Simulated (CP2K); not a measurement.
# C2H2BClO (SMILES C#CB(O)Cl) at MNDO

Aim: the vertical electron affinity of C2H2BClO at MNDO, from 2 runs. 

The calculation is run with CP2K 2026.2.

1 further run of the same task is left out (it didn't finish).

### 1 Starting point

C2H2BClO has 7 atoms, charge 0, and is taken as a singlet. As SMILES, `C#CB(O)Cl`. The coordinates come from a GFN2-xTB relaxation. This is one conformer, not always the lowest.

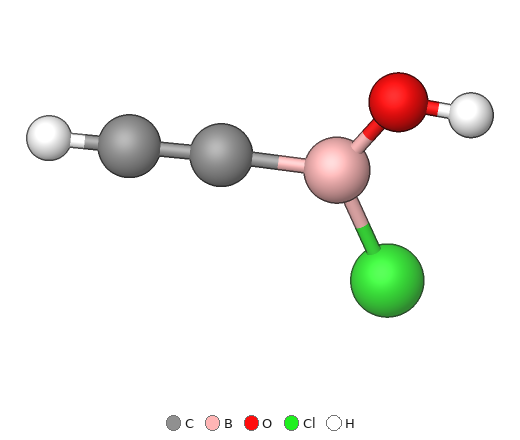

The structure, seen from a chosen angle (carbon grey, boron pink, oxygen red, chlorine green, hydrogen white).

### 2 Energy and gradient at MNDO

Contents of molecule.xyz:

```xyz
7

C     -0.721040     0.023670     1.898470
C     -0.274250     0.024400     0.781900
B      0.340710     0.049590    -0.606260
O     -0.284130    -0.491050    -1.645690
Cl     1.912320     0.818210    -0.798940
H     -1.119010     0.024340     2.871650
H      0.145410    -0.449160    -2.501130
```

Contents of job.inp:

```
&GLOBAL
 PROJECT job
 RUN_TYPE ENERGY_FORCE
 PRINT_LEVEL MEDIUM
&END GLOBAL

&FORCE_EVAL
 METHOD QUICKSTEP
 &DFT
  &QS
   METHOD MNDO
   EPS_DEFAULT 1.0E-10
   &SE
    &COULOMB
     CUTOFF [angstrom] 50
     RC_RANGE [angstrom] 0
    &END COULOMB
    &EXCHANGE
     CUTOFF [angstrom] 50
     RC_RANGE [angstrom] 0
    &END EXCHANGE
   &END SE
  &END QS
  ! no periodic images
  &POISSON
   PERIODIC NONE
   POISSON_SOLVER ANALYTIC
  &END POISSON
  ! SCF settings
  &SCF
   SCF_GUESS ATOMIC
   EPS_SCF 1.0E-07
   MAX_SCF 100
   &DIAGONALIZATION
    ALGORITHM STANDARD
   &END DIAGONALIZATION
   &MIXING
    METHOD DIRECT_P_MIXING
    ALPHA 0.4
   &END MIXING
  &END SCF
  &PRINT
   &MOMENTS
    PERIODIC F
    REFERENCE COM
    MAX_MOMENT 1
   &END MOMENTS
   &MO ON
    ENERGIES T
    OCCUPATION_NUMBERS T
    NDIGITS 6
    &EACH
     QS_SCF 0
    &END EACH
    ADD_LAST NUMERIC
   &END MO
   &HIRSHFELD OFF
   &END HIRSHFELD
  &END PRINT
 &END DFT
 ! structure
 &SUBSYS
  &CELL
   ABC 19 17.3 21.4
   PERIODIC NONE
  &END CELL
  &TOPOLOGY
   COORD_FILE_NAME molecule.xyz
   COORD_FILE_FORMAT XYZ
   &CENTER_COORDINATES
   &END CENTER_COORDINATES
  &END TOPOLOGY
 &END SUBSYS
 ! extra output
 &PRINT
  &FORCES ON
  &END FORCES
 &END PRINT
&END FORCE_EVAL
```

On the command line:

```bash
$ OMP_NUM_THREADS=1 cp2k.psmp -i job.inp -o job.out
```

The program printed:

```text
CP2K| version string:                                       CP2K version 2026.2
[...]
 GLOBAL| Method name                                                        CP2K
[...]
 GLOBAL| Run type                                                   ENERGY_FORCE
[...]
                             - Atoms:                                          7
[...]
                             - Spherical basis functions:                     22
[...]
 Number of electrons:                                                         26
[...]
     1 P_Mix/Diag. 0.40E+00    0.0     0.95567155       -31.4997252879 -3.15E+01
[...]
    17 DIIS/Diag.  0.83E-07    0.0     0.00000007       -37.9297560242 -2.06E-13
  *** SCF run converged in    17 steps ***
  Core-core repulsion energy [eV]:                           1543.41664630086234
  Core Hamiltonian energy [eV]:                             -1681.41038577847303
  Two-electron integral energy [eV]:                        -1788.25482256644636
  Electronic energy [eV]:                                   -2575.53779706169598
  Total energy [eV]:                                        -1032.12115076083387
  Atomic reference energy [eV]:                              1029.17993837394238
  Heat of formation [kcal/mol]:                               -67.82597430552332
[...]
 SE_DIPOLE| Moment [Debye]          0.68063552       0.45819557       0.51044857
 SE_DIPOLE| Derivative [a.u.]       0.00000000       0.00000000       0.00000000
 ENERGY| Total FORCE_EVAL ( QS ) energy [hartree]            -37.929756024229420
 FORCES| Atomic forces [hartree/bohr]
 FORCES|   Atom     x               y               z               |f|
 FORCES|      1  8.30381730E-04  5.06388729E-05 -4.53181247E-03   4.60753973E-03
 FORCES|      2  9.92735323E-03 -1.68834772E-04 -2.30835910E-02   2.51283310E-02
 FORCES|      3 -2.67287098E-02 -5.16616063E-03  4.06709709E-02   4.89411996E-02
 FORCES|      4 -1.90487327E-03 -5.25412920E-03 -2.05360622E-02   2.12829572E-02
 FORCES|      5  2.44788304E-02  1.20731654E-02 -2.59865537E-03   2.74176489E-02
 FORCES|      6 -4.78138255E-05 -1.87176005E-04  3.22307391E-04   3.75769974E-04
 FORCES|      7 -6.55516849E-03 -1.34750364E-03  9.75684277E-03   1.18313981E-02
 FORCES| Sum    -5.86336535E-16  2.40692882E-16  8.04911693E-16
 FORCES| Total atomic force                                       1.02450302E-15
[...]
```

Run time: 0.24 s. Hardware: 1 thread of Arm Neoverse V2, shared host.

### 3 The doublet anion

molecule.xyz is that of step 2.

Contents of run.inp:

```
&FORCE_EVAL
    METHOD QUICKSTEP
    &DFT
        CHARGE -1
        MULTIPLICITY 2
        UKS T
        &QS
            METHOD MNDO
            EPS_DEFAULT 1.0E-10
            &SE
                &COULOMB
                    CUTOFF [angstrom] 50
                    RC_RANGE [angstrom] 0
                &END
                &EXCHANGE
                    CUTOFF [angstrom] 50
                    RC_RANGE [angstrom] 0
                &END
            &END
        &END
        &POISSON
            PERIODIC NONE
            POISSON_SOLVER ANALYTIC
        &END
        ! SCF settings
        &SCF
            SCF_GUESS ATOMIC
            EPS_SCF 1.0E-07
            MAX_SCF 40
            &OT
                MINIMIZER CG
                PRECONDITIONER FULL_SINGLE_INVERSE
                LINESEARCH 3PNT
            &END
            &OUTER_SCF
                EPS_SCF 1.0E-07
                MAX_SCF 10
            &END
        &END
        ! extra output
        &PRINT
            &MOMENTS
                PERIODIC F
                REFERENCE COM
                MAX_MOMENT 1
            &END
            &MO_CUBES
                NLUMO 1
                NHOMO -1
                WRITE_CUBE F
            &END
            &HIRSHFELD OFF
            &END
        &END
    &END
    &SUBSYS
        &CELL
            ABC 19 17.3 21.4
            PERIODIC NONE
        &END
        &TOPOLOGY
            COORD_FILE_NAME molecule.xyz
            COORD_FILE_FORMAT XYZ
            &CENTER_COORDINATES
            &END
        &END
    &END
    ! extra output
    &PRINT
        &FORCES ON
        &END
    &END
&END
&GLOBAL
    PROJECT run
    RUN_TYPE ENERGY_FORCE
    PRINT_LEVEL MEDIUM
&END
```

On the command line:

```bash
$ OMP_NUM_THREADS=1 cp2k.psmp -i run.inp -o run.out
```

The program printed:

```text
CP2K| version string:                                       CP2K version 2026.2
[...]
 GLOBAL| Method name                                                        CP2K
[...]
 GLOBAL| Run type                                                   ENERGY_FORCE
[...]
                             - Atoms:                                          7
[...]
                             - Spherical basis functions:                     22
[...]
 Number of electrons:                                                         14
[...]
     1 OT CG       0.64E-01    0.0     0.16704054       -32.3528287723 -3.24E+01
[...]
    14 OT CG       0.38E+00    0.0     0.00000010       -37.9252455859 -1.85E-12
  *** SCF run converged in    14 steps ***
  Core-core repulsion energy [eV]:                           1543.41664630086234
  Core Hamiltonian energy [eV]:                             -1726.05347415902361
  Two-electron integral energy [eV]:                        -1698.72317526703546
  Electronic energy [eV]:                                   -2575.41506179254156
  Total energy [eV]:                                        -1031.99841549167877
  Atomic reference energy [eV]:                              1029.17993837394238
  Heat of formation [kcal/mol]:                               -64.99563153626657
[...]
 SE_DIPOLE| Moment [Debye]          0.70599433       0.58818604       1.09180414
 SE_DIPOLE| Derivative [a.u.]       0.00000000       0.00000000       0.00000000
 *** WARNING in qs_scf_post_se.F:140 :: Printing of MO cube files not ***
 *** implemented for Semi-Empirical method.                           ***
 ENERGY| Total FORCE_EVAL ( QS ) energy [hartree]            -37.925245585886216
 FORCES| Atomic forces [hartree/bohr]
 FORCES|   Atom     x               y               z               |f|
 FORCES|      1 -4.00933385E-03  6.88901952E-04  1.08237478E-02   1.15629953E-02
 FORCES|      2 -1.83163391E-02 -1.11711351E-02 -6.78102437E-03   2.25003295E-02
 FORCES|      3 -3.87001840E-03  4.42225625E-03  3.04667417E-02   3.10283055E-02
 FORCES|      4 -3.95748615E-02 -2.95370749E-02 -4.38315494E-02   6.60288814E-02
 FORCES|      5  6.39503277E-02  3.13015488E-02 -7.85440820E-03   7.16318581E-02
 FORCES|      6  3.08815025E-03  1.01249853E-03 -1.67734667E-03   3.65722806E-03
 FORCES|      7 -1.26792511E-03  3.28300451E-03  1.88538392E-02   1.91794944E-02
 FORCES| Sum    -1.38777878E-17 -4.41053444E-16  1.36002321E-15
 FORCES| Total atomic force                                       1.42981952E-15
[...]
```

It took 1.9 s on 1 thread of Arm Neoverse V2, shared host.

### 4 Outcome

Level: MNDO.

| quantity | value |
| --- | --- |
| singlet C2H2BClO: total energy | -37.92976 Eh |
| singlet C2H2BClO: dipole moment | 0.97 D |
| singlet C2H2BClO: HOMO energy | -10.99 eV |
| singlet C2H2BClO: heat of formation at this unrelaxed shape | -67.8 kcal/mol |
| singlet C2H2BClO: largest force on an atom | 2.517 eV/Å |
| doublet anion: total energy | -37.92525 Eh |
| doublet anion: heat of formation at this unrelaxed shape | -65.0 kcal/mol |
| doublet anion: largest force on an atom | 3.683 eV/Å |
| vertical electron affinity (to the doublet anion) | -0.123 eV |

In words: The anion lies 0.12 eV (11.8 kJ/mol) above the neutral: the electron isn't bound at this level. The largest force (singlet C2H2BClO) is 2.52 eV/Å: the shape isn't a stationary point for this species at this level.
